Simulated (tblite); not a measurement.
Run report: C4H10Al (charge −1), energy and gradient calculation

- system: C4H10Al, charge −1, multiplicity 3, SMILES [AlH3-][CH]1CCC1
- method: GFN2-xTB, U-SCC (tblite 0.8.0)

The geometry is that of the parent species in another charge or spin state. The geometry comes from this level: GFN2-xTB.

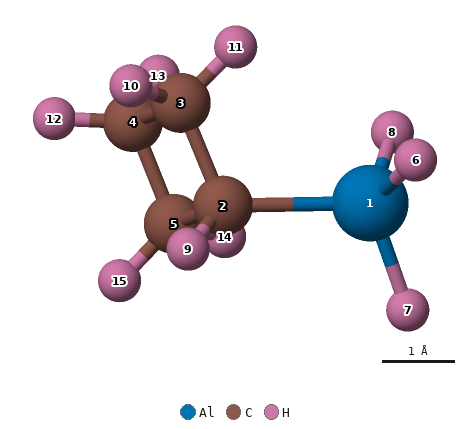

*The structure as given in the input (ball-and-stick view, seen at a tilt; atoms are numbered from 1 in the order of the input). Sticks mark near contacts.*

Bond lengths as drawn: Al–C 2.06 Å, Al–H 1.61 to 1.62 Å, C–C 1.53 to 1.55 Å and C–H 1.09 to 1.10 Å.

## Key numbers

```tsv
quantity	value
outcome	converged
total energy	−14.687982 hartree
largest force	1.727 eV/Å
hardware	1 thread of Intel Xeon @ 2.50GHz (Skylake/Cascade Lake), 189 GiB of memory available, shared host
wall time	0.62 s
peak memory	0.067 GiB
```

## The input (xtb_job.py)
```python
import json
import numpy as np
from ase import Atoms
from ase.units import Bohr
from tblite.ase import TBLite
from ase.units import kcal, mol as mol_
from ase.units import Debye

molecule = Atoms(["Al", "C", "C", "C", "C", "H", "H", "H", "H", "H", "H", "H", "H", "H", "H"], positions=Bohr * np.array([
    [-3.758079, -1.204719, 0.212046],
    [-0.693133, 1.170534, 0.600498],
    [1.557059, -0.201199, 1.876517],
    [3.066685, -0.036831, -0.585494],
    [0.865665, 1.328723, -1.873248],
    [-4.905842, -1.791857, 2.977679],
    [-5.785642, 0.093655, -1.661787],
    [-2.652438, -3.768681, -1.040975],
    [-0.919371, 3.072638, 1.417899],
    [2.428222, 0.764867, 3.485770],
    [1.111386, -2.137677, 2.445891],
    [4.801756, 1.083909, -0.448432],
    [3.540799, -1.864744, -1.418712],
    [0.028327, 0.261255, -3.432574],
    [1.314569, 3.230109, -2.555080],
]))
start = molecule.get_positions()

molecule.calc = TBLite(
    method="GFN2-xTB",
    charge=-1,
    multiplicity=3,
    accuracy=0.1,
    spin_polarization=1.0,
    verbosity=0,
)
print(f"Potential energy: {molecule.get_potential_energy() / (kcal / mol_):.6f} kcal/mol")
print(f"Dipole: {np.linalg.norm(molecule.get_dipole_moment()) / Debye:.4f} D")
print("Charges:", np.round(molecule.get_charges(), 4))
print("Forces (eV/angstrom):")
for a, F in zip(molecule, molecule.get_forces()):
    print(f"{a.symbol:<2} {F[0]:11.6f} {F[1]:11.6f} {F[2]:11.6f}")
json.dump(dict(energy=molecule.get_potential_energy(), forces=molecule.get_forces().tolist(), dipole=molecule.get_dipole_moment().tolist(), charges=molecule.get_charges().tolist(),
               symbols=molecule.get_chemical_symbols(), start=start.tolist(), final=molecule.positions.tolist()), open("results.json", "w"))
```

Launch command:
```bash
python xtb_job.py
```

## The program's output
```
Potential energy: -9216.848138 kcal/mol
Dipole: 8.5795 D
Charges: [-0.116  -0.0666 -0.0439 -0.0432 -0.0441 -0.1859 -0.1844 -0.2351 -0.0444
 -0.0257  0.0159 -0.0192  0.0024  0.0159 -0.0257]
Forces (eV/angstrom):
Al   -1.115744   -0.315740    0.072841
C     1.592809    0.666964   -0.021868
C    -0.021502    0.170060   -0.176384
C    -0.007159    0.005054    0.002506
C     0.061299   -0.001052    0.233844
H     0.052039   -0.108237    0.499682
H    -0.120746    0.270029   -0.412948
H     0.316037   -0.284761   -0.172093
H    -0.305126   -0.263951   -0.051972
H    -0.060925    0.078029    0.015659
H    -0.159222   -0.170512    0.001101
H     0.014774    0.024189    0.008119
H    -0.023727    0.011323    0.009433
H    -0.171060   -0.143150   -0.067907
H    -0.051745    0.061754    0.059987
```
